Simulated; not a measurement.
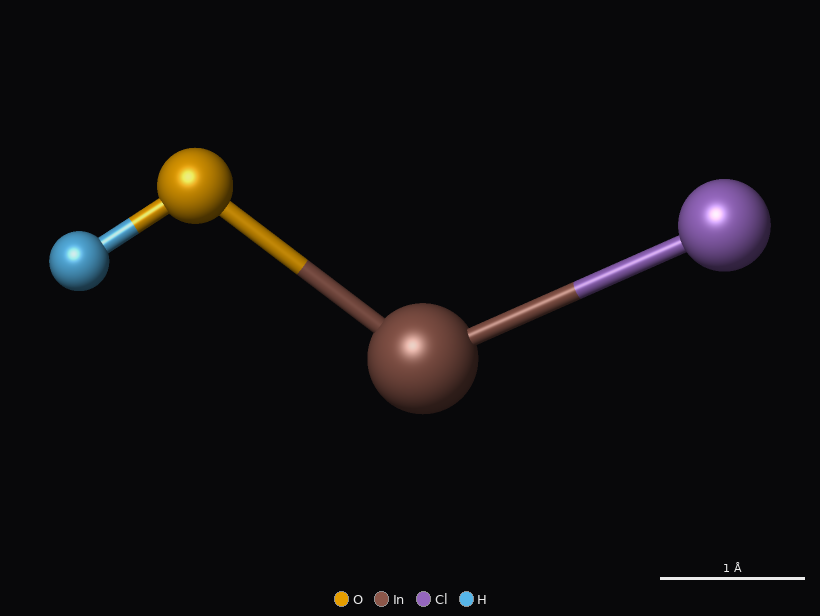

The picture shows the input geometry.

Input:

```yaml
crystal:
  periodic: [false, false, false]
  atoms:
    - {symbol: O, position_ang: [-0.978985, 0.722722, -0.669195]}
    - {symbol: In, position_ang: [0.911993, 0.640349, -0.024666]}
    - {symbol: Cl, position_ang: [2.067554, 2.699149, 0.143804]}
    - {symbol: H, position_ang: [-1.440293, -0.090717, -0.435499]}
basis:
  gaussian: {orbitals: def2-TZVP}
magnetization: {spin_polarized: true, initial_magnetization: 1}
hamiltonian: {xc: pbe0, dispersion: d4}
relax: {f_tol: 0.005, max_steps: 200, constraints: [{sites: [3, 0, 1, 2]}]}
```

What the program printed:

```
Error: invalid value for `relax.constraints`: every degree of freedom is frozen — there is nothing to relax (a `cell:` block would make this a fixed-fractional-coordinate cell relaxation)
```

The input was rejected before any iteration.

Cost: the run behind this (4 atoms in its input) lasted 0.05 s of wall time on 4 threads (processor not recorded). The program was a development build.
